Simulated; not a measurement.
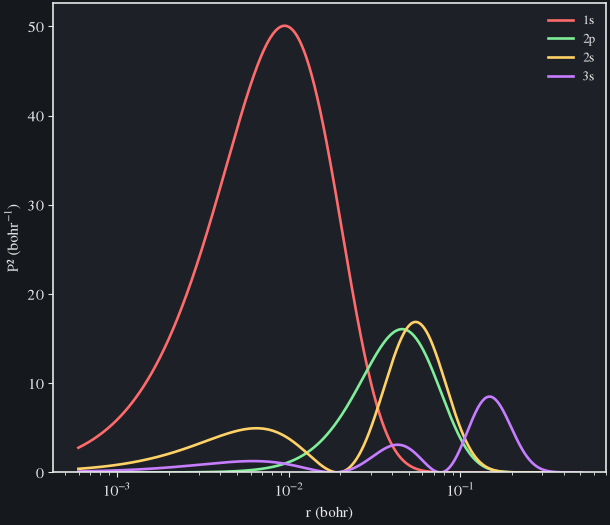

The polonium ion Po⁷²⁺; electrons: [Ne] 3s2. Method: scalar-relativistic Kohn-Sham, BLYP, spin-polarised, spherical densities, finite nucleus; computed with the in-house radial solver.

```
Z 84
configuration [Ne] 3s2 3p0 4s0
relativity scalar-relativistic
functional b88,lyp
spin polarised
nucleus finite rms 5.5628 fm
c 137.035999084
```

The plot shows the radial probability densities P² of 2p, 2s, 3s and 1s.

Question: Describe it and give its main numbers.

Answer: 1s: outer maximum at 0.00948 bohr, ⟨r⟩ = 0.0155 bohr, 0 nodes, eigenvalue −99.96 keV; 2p: outer maximum at 0.0458 bohr, ⟨r⟩ = 0.0587 bohr, 0 nodes, eigenvalue −20.80 keV; 2s: outer maximum at 0.0549 bohr, ⟨r⟩ = 0.0646 bohr, 1 node, eigenvalue −23.22 keV; 3s: outer maximum at 0.148 bohr, ⟨r⟩ = 0.155 bohr, 2 nodes, eigenvalue −9521 eV.

Cost: the run behind this took 0.08 s on one thread (processor not recorded).
